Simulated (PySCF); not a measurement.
C6H9NO2Si

Input file:

```
{"job": {"kind": "nmr", "xc": "PBE0", "basis": "pcSseg-1"}, "charge": 0, "multiplicity": 1}
N      3.304509     0.709885    -1.674415
C      2.891080     0.297111    -0.691534
C      2.350906    -0.237466     0.530801
C      1.074568    -1.047551     0.260007
C     -0.054638    -0.156056    -0.239079
O     -0.382251     0.761980     0.815068
C     -1.528288     1.505837     0.515533
C     -2.617539     0.607593    -0.050306
O     -3.773522     0.927561    -0.145249
Si    -1.732780    -1.011441    -0.613281
H      2.110233     0.592653     1.199784
H      3.112056    -0.865103     1.001707
H      0.760510    -1.524545     1.189332
H      1.271674    -1.822781    -0.482528
H      0.306502     0.423516    -1.106239
H     -1.848665     2.003589     1.432653
H     -1.316095     2.273856    -0.248057
H     -1.994688    -2.104394     0.318103
H     -1.943375    -1.324993    -2.019763
```

Run with:

```sh
OMP_NUM_THREADS=1 python probes_run.py task.json out
```

Geometry: GFN2-xTB.

These are results of PBE0/pcSseg-1, SCF density, gas phase, non-relativistic (PySCF 2.14.0), not measurements.

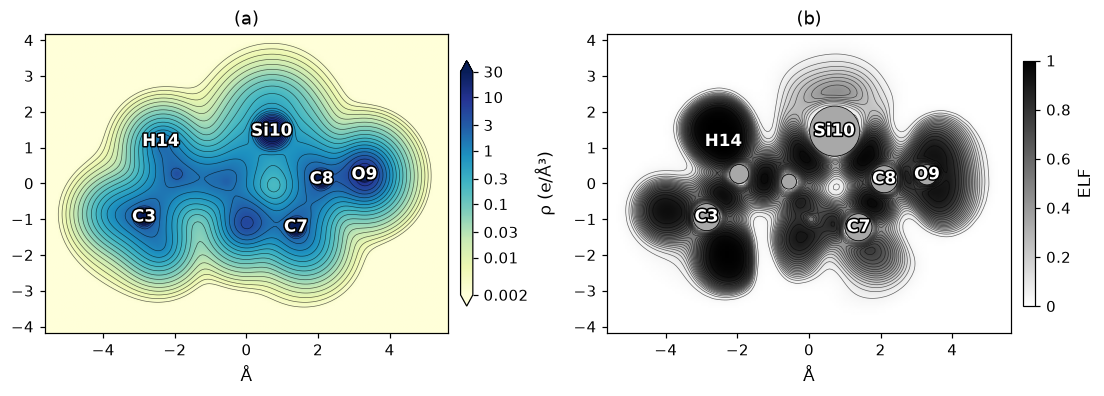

Figure 1. (a) total electron density; (b) electron localisation function on the plane of atoms C7, C8 and O9. Grey discs cover the atomic cores in the ELF map.

### What does the map show?

- Atoms in the plane: C, O, Si and H.
- C–O (1.20 Å): ρ is about 3.3 e/Å³ halfway; the ELF peaks at about 0.85 between the atoms: a short, multiple covalent bond.
- C–Si (1.93 Å): the density is about 0.9 e/Å³ at the midpoint; the ELF peaks at about 1 between the atoms; localised, covalent bonding.
- C–C (1.52 Å): ρ at the midpoint is about 1.7 e/Å³; the ELF peaks at about 0.95 between the atoms; a covalent bond.
- The ELF also peaks beside O6 and O9, away from the bonds: lone-pair regions.

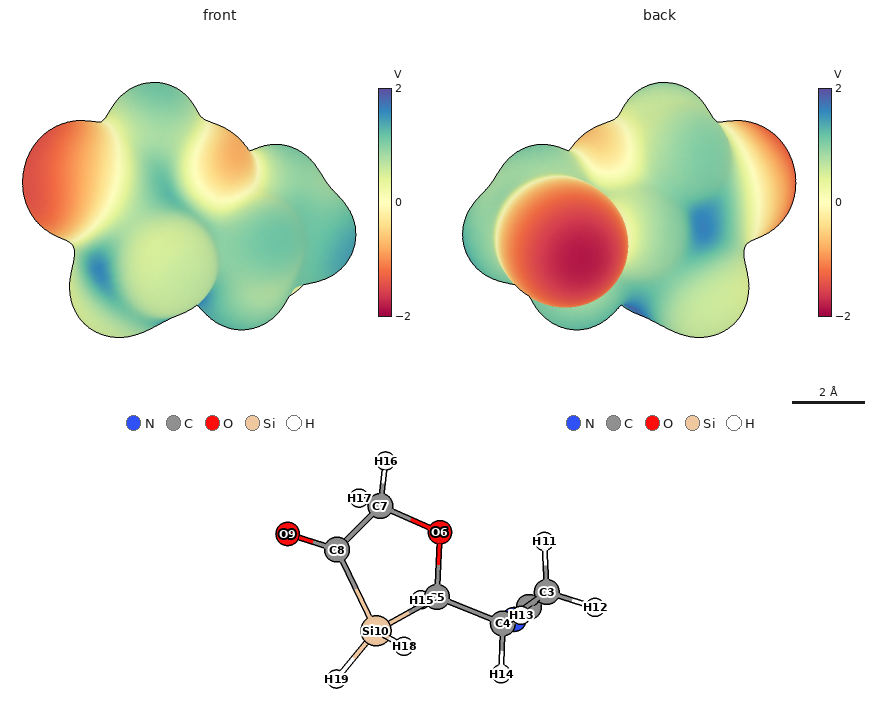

Figure 2. The electrostatic potential painted on the density surface at 0.002 e/bohr³, seen from the front and from behind; the colour scale runs from red (negative) to blue (positive). The bare structure is drawn below in the same view.

### Where is the surface potential most negative and most positive?

The most negative region (about −1.8 V, or −42 kcal/mol for a unit charge) lies over N1, the most positive (about +1.7 V, or +39 kcal/mol for a unit charge) over Si10. N1 is a likely acceptor of a hydrogen bond.

### How polar is the molecule by this calculation?

Its dipole moment is 3.25 D.

Timing: the PBE0/pcSseg-1 NMR shielding run behind this (19 atoms in its input) took 1.7 min (wall time) on one thread of Arm Neoverse N1, with a peak memory of 1 GiB. The host was shared with other jobs, which can slow a run.
